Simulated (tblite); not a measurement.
## Geometry relaxation of C7H13O3 (charge +1) (part 2 of 3)

Continued. System: C7H13O3, charge +1. Method: GFN2-xTB geometry optimisation, gas phase (tblite 0.8.0). 

Geometry of the input (Å):
```
C  2.1108  0.2196  -0.3677
C  0.6515  0.0818  -0.1252
O  0.1989  -0.9520  0.5026
C  -1.2694  -0.8108  0.5706
C  -1.5346  0.5149  -0.0872
O  -0.2030  0.9432  -0.4867
H  2.2708  0.0399  -1.4460
H  2.4078  1.2727  -0.1577
H  2.6811  -0.4940  0.2353
H  -1.7066  -1.6974  0.0836
H  -1.5343  -0.8563  1.6498
H  -1.9536  1.2880  0.5577
H  -2.1361  0.4538  -1.0022
O  0.4612  -0.8819  -1.1966
C  0.2741  -1.6510  -2.0847
C  -1.0234  -1.7225  -2.8341
C  1.3523  -2.6457  -2.4943
H  -1.5466  -2.6760  -2.6255
H  -0.8411  -1.7125  -3.9331
H  -1.6428  -0.8737  -2.5611
H  1.7034  -2.3925  -3.5042
H  2.1873  -2.5986  -1.7933
H  0.9628  -3.6617  -2.5202
```

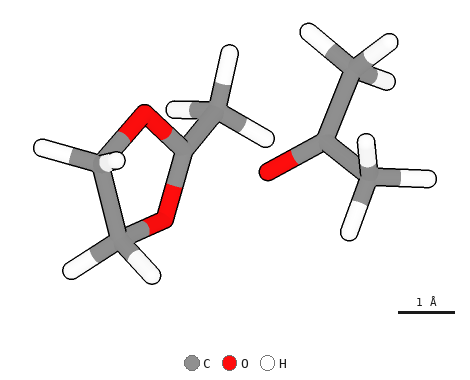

**Figure 1.** The geometry at step 128 of the log (stick view, seen at a tilt).

Trajectory as extended XYZ, continued:
```
23
Properties=species:S:1:pos:R:3:forces:R:3 step=64 energy=-908.71178
C     2.1963    0.4884    0.0384   -0.0030   0.0000  -0.0020
C     0.7549    0.3079    0.2341    0.0010  -0.0170  -0.0210
O     0.2923   -0.6450    0.9506   -0.0060  -0.0050  -0.0200
C    -1.1418   -0.6018    0.9142   -0.0150   0.0070   0.0150
C    -1.4204    0.7062    0.1494    0.0110   0.0130  -0.0050
O    -0.1013    1.1463   -0.2077    0.0190  -0.0140  -0.0250
H     2.4238    0.4660   -1.0283   -0.0150  -0.0160   0.0060
H     2.5000    1.4724    0.3987    0.0080  -0.0110   0.0100
H     2.7432   -0.2954    0.5555    0.0240   0.0250  -0.0160
H    -1.4762   -1.4912    0.3756   -0.0480   0.0060   0.0190
H    -1.5198   -0.6208    1.9365    0.0080   0.0230   0.0440
H    -1.8815    1.4964    0.7462   -0.0400  -0.0350   0.0320
H    -1.9885    0.5520   -0.7692    0.0160   0.0250  -0.0120
O     0.0750   -1.0469   -1.6930    0.0040   0.0030   0.0000
C     0.0659   -1.9165   -2.5468   -0.0090   0.0440  -0.0260
C    -1.1332   -2.1616   -3.4082   -0.0110   0.0080  -0.0080
C     1.2311   -2.8167   -2.7941    0.0000   0.0050   0.0080
H    -1.6237   -3.0726   -3.0650   -0.0100  -0.0010  -0.0280
H    -0.8408   -2.3156   -4.4441   -0.0020  -0.0070   0.0350
H    -1.8405   -1.3376   -3.3419    0.0140  -0.0200  -0.0050
H     1.6645   -2.5814   -3.7651    0.0010   0.0000   0.0000
H     1.9913   -2.6937   -2.0278    0.0290  -0.0160   0.0130
H     0.8998   -3.8515   -2.8282    0.0240  -0.0170  -0.0140
23
Properties=species:S:1:pos:R:3:forces:R:3 step=77 energy=-908.73006
C     2.1470    0.3605   -0.0607    0.0000  -0.0030   0.0120
C     0.7088    0.2394    0.2082   -0.0420  -0.0890  -0.0620
O     0.2429   -0.6490    1.0052    0.0120   0.0070  -0.0580
C    -1.1873   -0.5190    1.0773    0.0450   0.0380   0.0040
C    -1.4525    0.7192    0.1955   -0.0230   0.0030   0.0490
O    -0.1341    1.0910   -0.2365   -0.0430  -0.0040   0.0270
H     2.3285    0.3042   -1.1341   -0.0300  -0.0150   0.0070
H     2.5024    1.3402    0.2597   -0.0120   0.0250   0.0290
H     2.6934   -0.4225    0.4558    0.0170  -0.0270  -0.0010
H    -1.6310   -1.4439    0.6972    0.0330   0.0920  -0.0200
H    -1.4650   -0.3816    2.1260    0.0180  -0.0160  -0.0370
H    -1.8768    1.5617    0.7455   -0.0290   0.0220  -0.0260
H    -2.0533    0.5117   -0.6935    0.0450  -0.0200   0.0470
O     0.0095   -1.0899   -1.6547   -0.0340  -0.0810  -0.0420
C     0.0789   -1.9154   -2.5504    0.0740   0.0310   0.0620
C    -1.0681   -2.1745   -3.4762    0.0270   0.0150   0.0500
C     1.2996   -2.7385   -2.8072    0.0260  -0.0030  -0.0200
H    -1.6156   -3.0472   -3.1185    0.0300  -0.0080  -0.0180
H    -0.7120   -2.3888   -4.4797   -0.0430  -0.0050   0.0080
H    -1.7510   -1.3299   -3.4865   -0.0380   0.0250  -0.0340
H     1.7267   -2.4346   -3.7624    0.0130  -0.0110  -0.0040
H     2.0537   -2.6179   -2.0328   -0.0650   0.0090   0.0250
H     1.0257   -3.7878   -2.8975    0.0170   0.0170   0.0010
23
Properties=species:S:1:pos:R:3:forces:R:3 step=90 energy=-908.74072
C     2.0967    0.2465   -0.1542   -0.0150  -0.0080   0.0030
C     0.6620    0.1617    0.1555   -0.0250  -0.0010  -0.0120
O     0.2063   -0.6667    1.0202   -0.0020  -0.0090  -0.0180
C    -1.2055   -0.4510    1.1820    0.0340  -0.0170  -0.0010
C    -1.4771    0.7332    0.2350    0.0120  -0.0050   0.0010
O    -0.1665    1.0455   -0.2620   -0.0100   0.0020  -0.0250
H     2.2512    0.1717   -1.2293    0.0090   0.0170  -0.0040
H     2.4680    1.2262    0.1509    0.0180  -0.0060   0.0120
H     2.6405   -0.5392    0.3618    0.0060  -0.0090  -0.0050
H    -1.7254   -1.3652    0.8904    0.0060  -0.0060   0.0070
H    -1.3931   -0.2377    2.2370   -0.0130   0.0080  -0.0100
H    -1.8792    1.6214    0.7255    0.0100   0.0000   0.0080
H    -2.1012    0.4620   -0.6193   -0.0070   0.0210   0.0100
O    -0.0525   -1.1642   -1.5897    0.0100  -0.0040  -0.0220
C     0.0980   -1.9180   -2.5382   -0.0320   0.0160   0.0170
C    -1.0152   -2.1638   -3.5072   -0.0070  -0.0020  -0.0110
C     1.3625   -2.6662   -2.8036   -0.0130   0.0120   0.0110
H    -1.6020   -3.0069   -3.1406    0.0030  -0.0160  -0.0140
H    -0.6406   -2.4182   -4.4939    0.0040   0.0000   0.0140
H    -1.6769   -1.3019   -3.5646    0.0110  -0.0160   0.0030
H     1.7965   -2.3182   -3.7403    0.0000   0.0170   0.0130
H     2.0859   -2.5405   -2.0025   -0.0030  -0.0040   0.0170
H     1.1380   -3.7233   -2.9332    0.0030   0.0080   0.0050
23
Properties=species:S:1:pos:R:3:forces:R:3 step=102 energy=-908.75597
C     2.0145    0.0634   -0.3247    0.0030   0.0000   0.0040
C     0.5723    0.0145   -0.0044   -0.0180   0.0410  -0.0050
O     0.1639   -0.7120    0.9781   -0.0380  -0.0500   0.0720
C    -1.1953   -0.3660    1.2881    0.0200  -0.0560   0.0310
C    -1.4975    0.7616    0.2858    0.0290  -0.0140   0.0220
O    -0.2320    0.9582   -0.3616    0.0540   0.0400  -0.0610
H     2.1962    0.0783   -1.3959   -0.0240   0.0230   0.0150
H     2.4199    0.9904    0.0875   -0.0250   0.0090  -0.0140
H     2.5148   -0.7758    0.1500    0.0280  -0.0420  -0.0660
H    -1.8190   -1.2510    1.1498    0.0060   0.0130   0.0030
H    -1.2241   -0.0500    2.3343   -0.0220  -0.0180  -0.0180
H    -1.7857    1.7058    0.7470   -0.0270   0.0380   0.0280
H    -2.2333    0.4723   -0.4661    0.0000   0.0230  -0.0440
O    -0.2096   -1.2159   -1.5316   -0.0270   0.0950   0.0870
C     0.0816   -1.9090   -2.4955    0.0000  -0.0690  -0.0480
C    -0.9391   -2.1952   -3.5471   -0.0050   0.0020  -0.0180
C     1.4204   -2.5180   -2.7158    0.0190  -0.0150  -0.0130
H    -1.5574   -3.0369   -3.2329    0.0230   0.0040   0.0540
H    -0.4756   -2.4582   -4.4919    0.0170   0.0120  -0.0300
H    -1.5962   -1.3381   -3.6684   -0.0600   0.0020  -0.0270
H     1.8878   -2.0376   -3.5753    0.0260   0.0120   0.0040
H     2.0719   -2.4272   -1.8519   -0.0170  -0.0220   0.0110
H     1.2919   -3.5662   -2.9776    0.0360  -0.0280   0.0130
23
Properties=species:S:1:pos:R:3:forces:R:3 step=115 energy=-908.78644
C     1.9845    0.0285   -0.4214    0.0420   0.0000   0.0160
C     0.5257   -0.0607   -0.1541   -0.0020   0.0040   0.0260
O     0.1052   -0.8468    0.8005    0.0500   0.0540  -0.0510
C    -1.1845   -0.3928    1.2396   -0.0390   0.0030  -0.0060
C    -1.4621    0.8075    0.3174   -0.0060  -0.0080   0.0070
O    -0.1980    1.0063   -0.3292   -0.0440   0.0720   0.0330
H     2.1932    0.2846   -1.4550   -0.0130   0.0050  -0.0130
H     2.3603    0.8401    0.2071    0.0190  -0.0200  -0.0490
H     2.4851   -0.8888   -0.1297   -0.0010  -0.0270  -0.0280
H    -1.9041   -1.2032    1.1264   -0.0160  -0.0160   0.0050
H    -1.0937   -0.1181    2.2941   -0.0160  -0.0320  -0.0140
H    -1.7119    1.7287    0.8449   -0.0420  -0.0300  -0.0190
H    -2.2132    0.5832   -0.4468    0.0260   0.0750   0.0580
O    -0.2390   -0.9825   -1.6661    0.0700  -0.1390  -0.0450
C     0.0733   -1.8296   -2.5032    0.0500   0.0830   0.0220
C    -0.9292   -2.2338   -3.5221    0.0090  -0.0270  -0.0380
C     1.3984   -2.4931   -2.5933    0.0250   0.0020   0.0850
H    -1.3598   -3.1846   -3.2090   -0.0350  -0.0590   0.0050
H    -0.4636   -2.3925   -4.4900    0.0460  -0.0120  -0.0370
H    -1.7302   -1.5073   -3.6047   -0.0710   0.0600   0.0240
H     2.0147   -1.9448   -3.3076   -0.0060   0.0560   0.0110
H     1.9146   -2.5090   -1.6384    0.0130  -0.0080   0.0140
H     1.3046   -3.5037   -2.9793   -0.0600  -0.0350  -0.0040
23
Properties=species:S:1:pos:R:3:forces:R:3 step=128 energy=-908.80522
C     2.0130    0.0859   -0.4611   -0.0040  -0.0100   0.0180
C     0.5551    0.0086   -0.1779    0.0300  -0.0230   0.0300
O     0.1360   -0.8354    0.7258   -0.0040  -0.0040  -0.0090
C    -1.1879   -0.4577    1.1357   -0.0190   0.0300  -0.0210
C    -1.4428    0.8339    0.3342   -0.0050   0.0120  -0.0260
O    -0.1745    1.0773   -0.2923   -0.0150  -0.0110   0.0020
H     2.2156    0.4662   -1.4573   -0.0640   0.0080  -0.0140
H     2.4416    0.7862    0.2584   -0.0140   0.0350  -0.0140
H     2.4818   -0.8805   -0.3085    0.0030  -0.0020  -0.0090
H    -1.8809   -1.2627    0.8833    0.0190   0.0120   0.0120
H    -1.1680   -0.3121    2.2186   -0.0120   0.0080  -0.0280
H    -1.6941    1.7047    0.9417    0.0460  -0.0350   0.0260
H    -2.1941    0.7063   -0.4500    0.0130  -0.0030   0.0290
O    -0.2132   -0.8793   -1.7314    0.0050   0.0050   0.0110
C     0.0617   -1.8071   -2.4886    0.0330  -0.0330  -0.0280
C    -0.9524   -2.2596   -3.4793    0.0260  -0.0110   0.0060
C     1.3640   -2.5252   -2.5056   -0.0190  -0.0120   0.0240
H    -1.2797   -3.2642   -3.2084   -0.0070   0.0110   0.0000
H    -0.5105   -2.3268   -4.4717    0.0200   0.0070   0.0070
H    -1.8125   -1.5961   -3.4978   -0.0110   0.0120  -0.0040
H     2.0518   -1.9568   -3.1359    0.0070  -0.0210   0.0400
H     1.8005   -2.6027   -1.5120   -0.0260   0.0020  -0.0470
H     1.2601   -3.5157   -2.9402    0.0000   0.0260  -0.0060
23
Properties=species:S:1:pos:R:3:forces:R:3 step=141 energy=-908.81448
C     2.0006    0.1000   -0.5164   -0.0220   0.0370  -0.0140
C     0.5566    0.0075   -0.1821   -0.0250   0.0390  -0.0480
O     0.1385   -0.8427    0.7135   -0.0120   0.0400  -0.0100
C    -1.1953   -0.4734    1.1038    0.0220  -0.0170  -0.0010
C    -1.4229    0.8606    0.3677    0.0380  -0.0060   0.0250
O    -0.1662    1.0827   -0.2834    0.0190  -0.0110  -0.0200
H     2.1255    0.5581   -1.4926    0.0330  -0.0030  -0.0300
H     2.4690    0.7536    0.2211   -0.0240   0.0270   0.0200
H     2.4845   -0.8675   -0.4680    0.0100  -0.0320   0.0140
H    -1.8794   -1.2604    0.7859   -0.0410  -0.0260   0.0040
H    -1.2081   -0.3874    2.1911   -0.0100   0.0060   0.0240
H    -1.6103    1.7069    1.0288    0.0000   0.0170   0.0400
H    -2.2045    0.8097   -0.3928   -0.0060  -0.0340   0.0030
O    -0.2318   -0.8686   -1.7416    0.0170   0.0020   0.0190
C     0.0530   -1.8120   -2.4755   -0.0030  -0.0030   0.0060
C    -0.9368   -2.2793   -3.4811   -0.0150   0.0130  -0.0020
C     1.3509   -2.5368   -2.4439    0.0000  -0.0100  -0.0410
H    -1.2356   -3.2993   -3.2382    0.0060   0.0020   0.0000
H    -0.4741   -2.3080   -4.4657    0.0020  -0.0050  -0.0240
H    -1.8175   -1.6424   -3.5014    0.0140   0.0110  -0.0070
H     2.0947   -1.9339   -2.9681    0.0080   0.0040   0.0260
H     1.7002   -2.6889   -1.4263   -0.0070  -0.0210   0.0220
H     1.2794   -3.4912   -2.9549   -0.0040  -0.0310  -0.0040
23
Properties=species:S:1:pos:R:3:forces:R:3 step=154 energy=-908.82528
C     1.9749    0.1282   -0.5745   -0.0040  -0.0080   0.0140
C     0.5262    0.0017   -0.2564   -0.0050  -0.0090  -0.0060
O     0.1433   -0.8438    0.6682    0.0000  -0.0050   0.0060
C    -1.1801   -0.4845    1.0982    0.0010  -0.0030   0.0030
C    -1.4142    0.8747    0.4136   -0.0190   0.0010  -0.0110
O    -0.2030    1.0795   -0.3248   -0.0190   0.0250   0.0140
H     2.1157    0.5899   -1.5476   -0.0040  -0.0440  -0.0050
H     2.4002    0.7963    0.1752    0.0290   0.0270   0.0130
H     2.4790   -0.8295   -0.5032   -0.0050   0.0190  -0.0260
H    -1.8809   -1.2553    0.7680    0.0220   0.0140   0.0130
H    -1.1757   -0.4315    2.1879    0.0200  -0.0190   0.0000
H    -1.5194    1.7086    1.1106   -0.0090  -0.0150   0.0010
H    -2.2572    0.8646   -0.2800    0.0120   0.0070  -0.0100
O    -0.2245   -0.8566   -1.7667    0.0030  -0.0010  -0.0110
C     0.0670   -1.8190   -2.4783    0.0000  -0.0140  -0.0060
C    -0.9129   -2.2701   -3.4987    0.0220  -0.0080  -0.0160
C     1.3418   -2.5785   -2.3973   -0.0030  -0.0100  -0.0010
H    -1.2148   -3.2927   -3.2731   -0.0120  -0.0160   0.0110
H    -0.4423   -2.2927   -4.4810    0.0070   0.0190   0.0030
H    -1.7892   -1.6279   -3.5195    0.0000   0.0120  -0.0200
H     2.1533   -1.9578   -2.7796   -0.0040   0.0120   0.0070
H     1.5829   -2.8318   -1.3660   -0.0180   0.0090   0.0050
H     1.3002   -3.4844   -2.9951   -0.0150   0.0080   0.0230
23
Properties=species:S:1:pos:R:3:forces:R:3 step=166 energy=-908.82936
C     1.9513    0.1155   -0.6009    0.0350   0.0400  -0.0150
C     0.5070    0.0027   -0.2611    0.0050  -0.0090  -0.0260
O     0.1408   -0.8436    0.6676    0.0040   0.0040  -0.0010
C    -1.1626   -0.4724    1.1410   -0.0130   0.0070   0.0190
C    -1.4225    0.8750    0.4405    0.0010  -0.0240   0.0190
O    -0.2254    1.0794   -0.3210    0.0290  -0.0340   0.0210
H     2.0819    0.5153   -1.6015    0.0040   0.0050  -0.0270
H     2.3906    0.8273    0.0999   -0.0030   0.0020   0.0040
H     2.4537   -0.8385   -0.4853   -0.0010   0.0090   0.0070
H    -1.8752   -1.2495    0.8595   -0.0180  -0.0050  -0.0140
H    -1.1083   -0.4002    2.2283   -0.0090   0.0050   0.0150
H    -1.5287    1.7153    1.1297    0.0190  -0.0090  -0.0110
H    -2.2752    0.8505   -0.2399   -0.0110  -0.0210  -0.0230
O    -0.2461   -0.8628   -1.7780    0.0020  -0.0110   0.0050
C     0.0640   -1.8204   -2.4886   -0.0250   0.0030   0.0150
C    -0.8836   -2.2629   -3.5424   -0.0340   0.0070  -0.0050
C     1.3361   -2.5811   -2.3787   -0.0060   0.0150  -0.0010
H    -1.2225   -3.2747   -3.3152    0.0080   0.0150   0.0090
H    -0.3755   -2.3105   -4.5041    0.0140   0.0130  -0.0090
H    -1.7428   -1.5994   -3.6059    0.0100  -0.0100  -0.0140
H     2.1530   -1.9490   -2.7304    0.0130  -0.0260   0.0150
H     1.5461   -2.8499   -1.3448   -0.0050   0.0260   0.0110
H     1.3144   -3.4787   -2.9889   -0.0190  -0.0010   0.0060
23
Properties=species:S:1:pos:R:3:forces:R:3 step=179 energy=-908.84234
C     1.9649    0.1677   -0.6625    0.0160   0.0060  -0.0200
C     0.5241    0.0133   -0.3017    0.0150   0.0030   0.0380
O     0.1992   -0.8688    0.6176   -0.0160   0.0060  -0.0300
C    -1.1106   -0.5494    1.1157   -0.0070   0.0090   0.0120
C    -1.4210    0.8039    0.4463    0.0000  -0.0130  -0.0100
O    -0.2202    1.0876   -0.2844    0.0000  -0.0700  -0.0030
H     2.0809    0.4232   -1.7125   -0.0020   0.0170   0.0240
H     2.3618    0.9997   -0.0775   -0.0300  -0.0500  -0.0080
H     2.5168   -0.7354   -0.4156   -0.0330   0.0500  -0.0160
H    -1.8054   -1.3418    0.8240    0.0350   0.0440   0.0140
H    -1.0473   -0.4965    2.2041    0.0080  -0.0080  -0.0080
H    -1.5790    1.6233    1.1504   -0.0150  -0.0420  -0.0210
H    -2.2561    0.7442   -0.2567    0.0210   0.0350   0.0330
O    -0.2490   -0.7781   -1.7979    0.0240  -0.0600  -0.0980
C     0.0415   -1.7723   -2.4702    0.0330   0.0260   0.0730
C    -0.8625   -2.1780   -3.5750    0.0470  -0.0190  -0.0020
C     1.2497   -2.6107   -2.2527    0.0020   0.0170  -0.0040
H    -1.2467   -3.1789   -3.3753    0.0090   0.0000   0.0030
H    -0.2909   -2.2400   -4.5013   -0.0270   0.0040  -0.0020
H    -1.6951   -1.4901   -3.6950    0.0280   0.0370   0.0080
H     2.1403   -2.0666   -2.5775   -0.0830  -0.0040   0.0170
H     1.3816   -2.8390   -1.1942   -0.0220   0.0240  -0.0480
H     1.1936   -3.5301   -2.8284   -0.0010  -0.0100   0.0480
```

The GFN2-xTB geometry optimisation behind this (23 atoms in its input) took 2.8 s of wall time on one thread of Intel Xeon 6975P-C. The host was shared, so the time is rough.
